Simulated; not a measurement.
BH₂OF: several calculations on one system

**1. Relaxation**

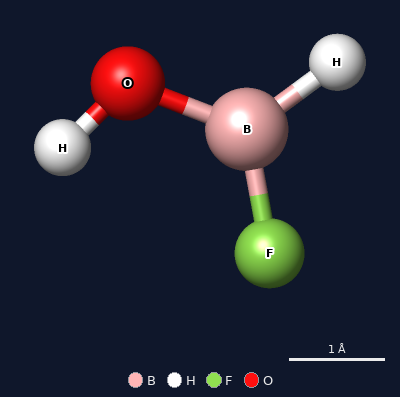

BH₂OF, before the relaxation. A ball-and-stick model, seen from a free direction.

The run was meant to prepare an end point of a later path (reaction) calculation, from a guessed geometry; whether the relaxed structure still is that end point isn't judged here.

Level of theory: RKS PBE0-D4/def2-SVPD.

Input file:
```yaml
crystal:
  periodic: [false, false, false]
  atoms:
    - { symbol: B, position_ang: [0.130665, -0.056904, 0.303757] }
    - { symbol: H, position_ang: [0.414738, 0.318707, 1.393841] }
    - { symbol: F, position_ang: [1.148068, -0.25792, -0.525324] }
    - { symbol: O, position_ang: [-1.140278, -0.269839, -0.07868] }
    - { symbol: H, position_ang: [-1.238293, -0.580744, -0.986294] }
basis:
  gaussian: { orbitals: def2-SVPD }
hamiltonian:
  xc: pbe0
  dispersion: d4
relax:
  f_tol: 0.03
  max_steps: 50
```

Run as
```bash
dft run input.yaml --threads 1 --pin off --max-ram 2048MiB --backend cpu --events-out ev --progress --plain --runs-dir out
```

Question: Predict the outcome.

Answer: The atom that moves furthest after the best rigid fit is F3 (0.039 Å). Largest moves by element: F 0.039 Å, H 0.032 Å, O 0.010 Å, B 0.008 Å. Some distances before and after: B1–H2 1.187 → 1.199 Å, B1–F3 1.328 → 1.339 Å. Bond angles that change, for instance: H2–B1–F3 116.0° → 119.5°. Over 4 accepted moves (5 points after the start) the energy falls by 1.50 kJ/mol. The largest force component goes from 0.52 to 0.0029 eV/Å. The line search rejected the trial step at point 3 of the run, counted from 0. Cost: 12 s on 1 thread of Arm Neoverse V1 (shared host), peak memory 0.12 GiB.

Step by step:

| step | E − E(0), kJ/mol | largest force component, eV/Å | note |
| --- | --- | --- | --- |
| 0 | 0.00 | 0.5174 |  |
| 1 | -1.22 | 0.2151 |  |
| 2 | -1.44 | 0.1054 |  |
| 3 | -1.44 | 0.2258 | rejected |
| 4 | -1.48 | 0.0503 |  |
| 5 | -1.50 | 0.0029 |  |

Final geometry:

```xyz
5

B     0.1384   -0.0561    0.3070
H     0.3918    0.3257    1.4150
F     1.1357   -0.2708   -0.5600
O    -1.1321   -0.2702   -0.0723
H    -1.2190   -0.5754   -0.9823
```

**2. Relaxation**

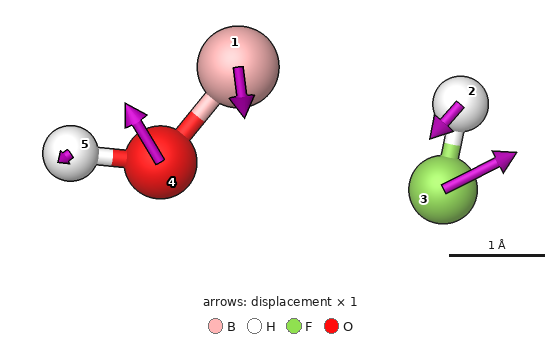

A relaxation of BH2OF. The starting structure is drawn; purple arrows show the displacements, at their true length. The two geometries are superimposed by the best rigid fit.

The picture is a ball-and-stick view, seen face on.

The run was meant to prepare an end point of a later path (reaction) calculation, from a guessed geometry; whether the relaxed structure still is that end point isn't judged here.

Level of theory: RKS PBE0-D4/def2-SVPD. Set-up: no spin polarisation; force threshold 0.03 eV/Å; at most 50 steps.

Q: Describe the change and its energy.

A: The energy falls by 8.45 kcal/mol in 11 accepted moves (13 points after the start). Largest force component: 0.38 eV/Å at the start, 0.0055 eV/Å at the end. The line search rejected the trial steps at points 1, 11 of the run, counted from 0. The largest move after the best rigid fit is that of F3, 0.88 Å. Largest moves by element: F 0.88 Å, O 0.75 Å, B 0.56 Å, H 0.51 Å. Among the contacts that change: H2–F3 0.925 → 0.949 Å, B1–O4 1.296 → 1.285 Å. Among the angles between lasting bonds that change: B1–O4–H5 122.5° → 129.7°. Cost: 26 s on 1 thread of Arm Neoverse V1, with other jobs on the host, peak memory 0.12 GiB.

Limits of the set-up: the start holds two separate molecules, 2.4 Å apart at their closest, whose relative position is a soft coordinate.

**3. Path**

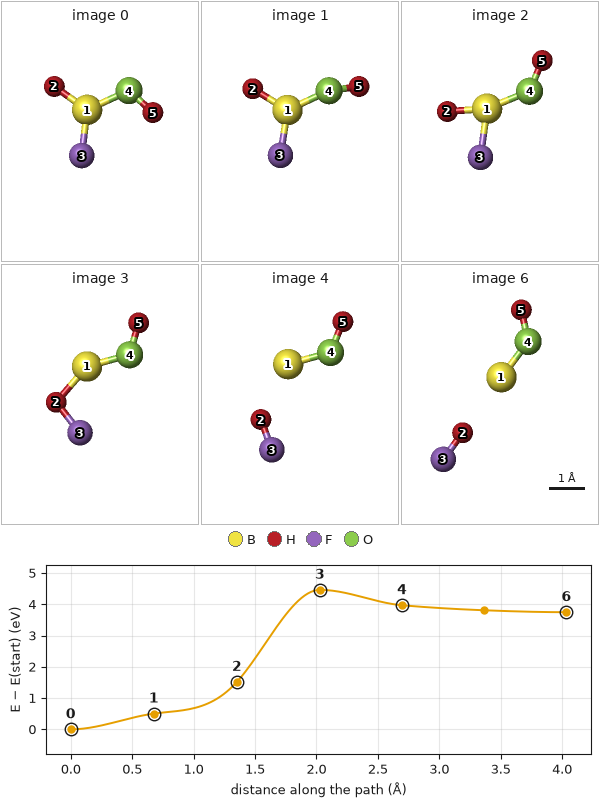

NEB run on BH2OF. Images are numbered from 0 (start) to 6 (end). Style: ball-and-stick. Shown from a free direction.

The calculation used RKS PBE0-D4/def2-SVPD.

The input:
```yaml
crystal:
  periodic: [false, false, false]
  atoms:
    - { symbol: B, position_ang: [0.138434, -0.056105, 0.307035] }
    - { symbol: H, position_ang: [0.391845, 0.325615, 1.414982] }
    - { symbol: F, position_ang: [1.135718, -0.27069, -0.560053] }
    - { symbol: O, position_ang: [-1.132059, -0.270209, -0.072324] }
    - { symbol: H, position_ang: [-1.219037, -0.575311, -0.982339] }
basis:
  gaussian: { orbitals: def2-SVPD }
hamiltonian:
  xc: pbe0
  dispersion: d4
neb:
  order_check: false
  images: 5
  f_tol: 0.05
  max_iterations: 60
  final_atoms:
    - { symbol: B, position_ang: [-0.49098948, -0.18371978, 0.05376113] }
    - { symbol: H, position_ang: [1.37268295, 0.11637697, 0.56770785] }
    - { symbol: F, position_ang: [2.28173685, 0.25732229, 0.801523] }
    - { symbol: O, position_ang: [-1.72684643, -0.36857771, -0.24482602] }
    - { symbol: H, position_ang: [-2.12168289, -0.66810177, -1.07086495] }
  initial_path:
    images:
      - { positions_ang: [[0.138434, -0.056105, 0.307035], [0.391845, 0.325615, 1.414982], [1.135718, -0.27069, -0.560053], [-1.132059, -0.270209, -0.072324], [-1.219037, -0.575311, -0.982339]] }
      - { positions_ang: [[0.08997104, -0.03540069, 0.20660176], [0.51470153, 0.21254451, 1.33151335], [1.25949672, -0.16060368, -0.33014718], [-1.16667524, -0.18423456, -0.27663021], [-1.38259304, -0.67900559, -0.82403672]] }
      - { positions_ang: [[0.04150807, -0.01469638, 0.10616853], [0.63755806, 0.09947403, 1.24804469], [1.38327544, -0.05051735, -0.10024136], [-1.20129149, -0.09826012, -0.48093641], [-1.54614909, -0.78270018, -0.66573445]] }
      - { positions_ang: [[-0.00695489, 0.00600792, 0.00573529], [0.76041459, -0.01359646, 1.16457604], [1.50705415, 0.05956897, 0.12966446], [-1.23590773, -0.01228567, -0.68524262], [-1.70970513, -0.88639476, -0.50743217]] }
      - { positions_ang: [[-0.16829976, -0.05723464, 0.02174391], [0.96450405, 0.02972802, 0.96561998], [1.76528172, 0.12548675, 0.3536173], [-1.39955396, -0.13104969, -0.53843709], [-1.84703105, -0.81363043, -0.6952431]] }
      - { positions_ang: [[-0.32964462, -0.12047721, 0.03775252], [1.1685935, 0.0730525, 0.76666391], [2.02350928, 0.19140452, 0.57757015], [-1.56320019, -0.2498137, -0.39163155], [-1.98435697, -0.7408661, -0.88305402]] }
      - { positions_ang: [[-0.49098948, -0.18371978, 0.05376113], [1.37268295, 0.11637697, 0.56770785], [2.28173685, 0.25732229, 0.801523], [-1.72684643, -0.36857771, -0.24482602], [-2.12168289, -0.66810177, -1.07086495]] }
```

Launched with:
```bash
dft run input.yaml --threads 1 --pin off --max-ram 2048MiB --backend cpu --events-out ev --progress --plain --runs-dir out
```

Question: What happens along the path, and what is the barrier?

Answer: Breaking: B1–F3 (1.34 → 1.95 at the top → 2.91 Å), B1–H2 (1.20 → 1.36 at the top → 1.96 Å). Forming: H2–F3 (2.19 → 1.16 at the top → 0.95 Å). Forward barrier 4.46 eV, backward barrier 0.71 eV, with image 3 at the top; the reaction energy is +3.75 eV. The band converged in 18 iterations. The largest component of the band force went from 15 to 0.035 eV/Å. The climbing image converged on the top of the path. Its vibrational analysis gives one imaginary mode (1179i cm⁻¹), as a transition state must have.

The run took 2.3 min on 1 thread of Arm Neoverse V1, with other jobs on the host, peak memory 0.13 GiB.
